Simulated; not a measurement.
# CHBrGe (SMILES [CH]#[Ge][Br]): what the fields show

```xyz
4

C    -3.4682   -0.2586    0.6387
Br   -0.3079   -1.8648    1.2774
Ge   -2.4783   -1.6854    0.5765
H    -4.4901    0.0316    0.3672
```

Geometry: PBE0-D3(BJ)/def2-SVP.

Method: isolated molecule in a Gaussian basis; Kohn-Sham density functional theory, functional PBE0.

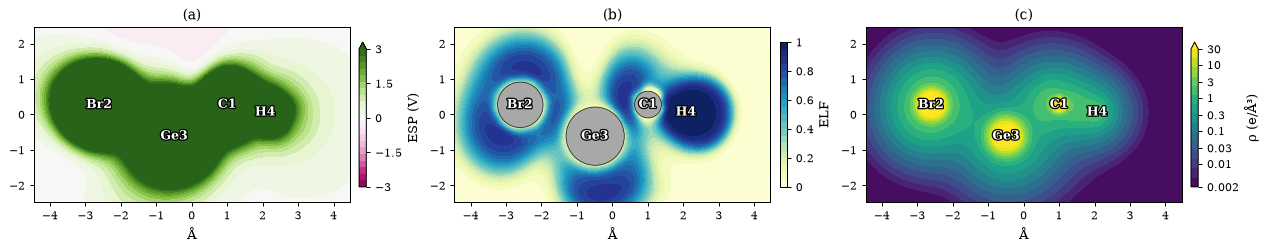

Figure 1. (a) molecular electrostatic potential; (b) ELF; (c) total electron density on the molecular plane. Grey discs cover the atomic cores in the ELF map.

> Read the bonding off the picture.

The plane passes through C, Br, Ge and H nuclei.
C–Ge (1.74 Å): ρ is about 1.1 e/Å³ halfway; the ELF peaks at about 0.80 in the valence shell of C, 0.6 Å from its nucleus, and is about 0.40 at the midpoint.
Ge–Br (2.29 Å): ρ at the midpoint is about 0.69 e/Å³; the ELF peaks at about 0.75 in the valence shell of Br, 1.0 Å from its nucleus, and is about 0.70 at the midpoint.
C–H (1.10 Å): ρ at the midpoint is about 2 e/Å³; the ELF climbs to about 1 towards the hydrogen, as it does in any bond to H (a covalent bond by its length).
The ELF also peaks beside Br2, away from the bonds: lone-pair regions.
In this plane, outside the dense part of the molecule, the potential is most negative (−0.4 V) near C1.

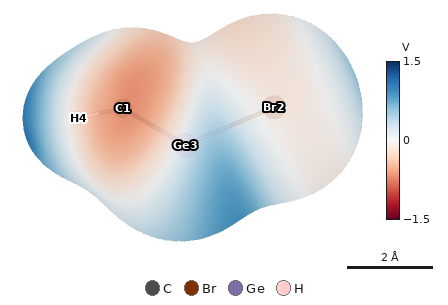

Figure 2. The molecular electrostatic potential painted on the density surface at 0.001 e/bohr³, seen across its widest extent; red is negative and blue positive.

> Which sites attract a positive test charge, and which a negative one?

A positive charge is drawn to the negative regions and a negative charge to the positive ones. The most negative region (about −0.7 V) lies over C1 and Ge3, the most positive (about +1.0 V) over H4. Br2 shows a σ-hole: about +0.6 V at the tip opposite its bond, against about −0.1 V on its flanks.

> What dipole moment does the calculation give?

Its dipole moment is 0.85 D.

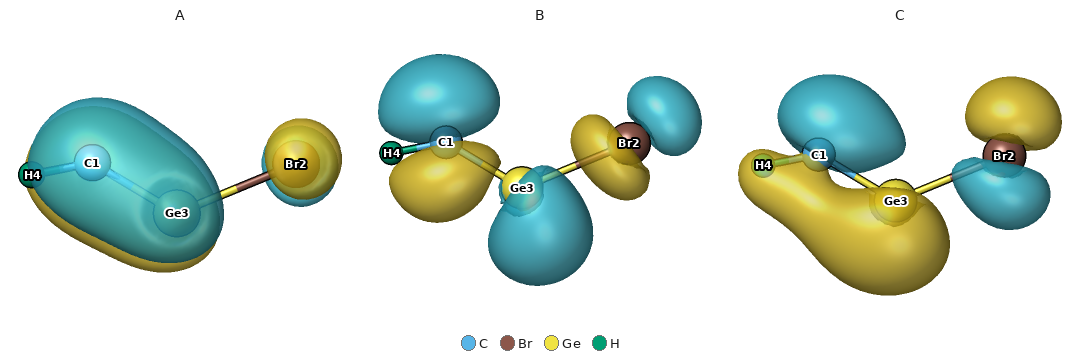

Figure 3. Three frontier orbitals at ±0.1 Å⁻³ᐟ² (yellow and cyan are the two phases), in no order.

> Order the three orbitals by energy and name them.

C is the HOMO−1 (−7.73 eV). By Hirshfeld shares it lies mainly on Ge3 (about 40 %), C1 (about 35 %) and Br2 (about 20 %); it is symmetric in the molecular plane (an in-plane orbital: σ, lone-pair or in-plane π type). A is the HOMO (−6.85 eV). By Hirshfeld shares it lies mainly on C1 (about 55 %), Ge3 (about 35 %) and Br2 (about 10 %); it changes sign across the molecular plane (π type); π-bonding across C1–Ge3. B is the LUMO (−3.84 eV). It lies mainly on C1 (about 45 %), Ge3 (about 35 %) and Br2 (about 15 %); it is symmetric in the molecular plane (an in-plane orbital: σ, lone-pair or in-plane π type).

> What is the HOMO–LUMO gap?

3.01 eV between the orbital energies.

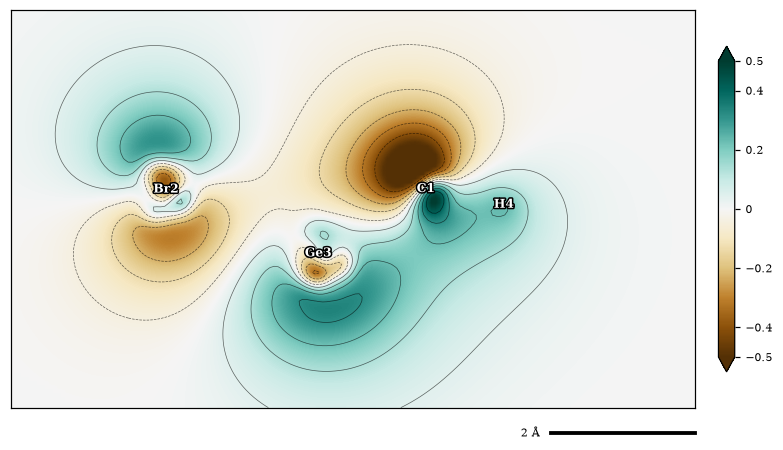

Figure 4. The HOMO−1 on the molecular plane (values in Å⁻³ᐟ²; the overall sign is arbitrary).

> What is the character of this orbital?

By Hirshfeld shares it lies mainly on Ge3 (about 40 %), C1 (about 35 %) and Br2 (about 20 %); it is symmetric in the molecular plane (an in-plane orbital: σ, lone-pair or in-plane π type). Its energy is −7.73 eV.

Time and hardware: the run behind this (4 atoms in its input) took 9.6 s on one thread of Arm Neoverse V1. The command was `dft run input.yaml --threads 1 --pin off --max-ram 2610MiB --events-out events.jsonl --progress --plain --runs-dir runs`. The host was shared, so the time is rough. The program was a development build.
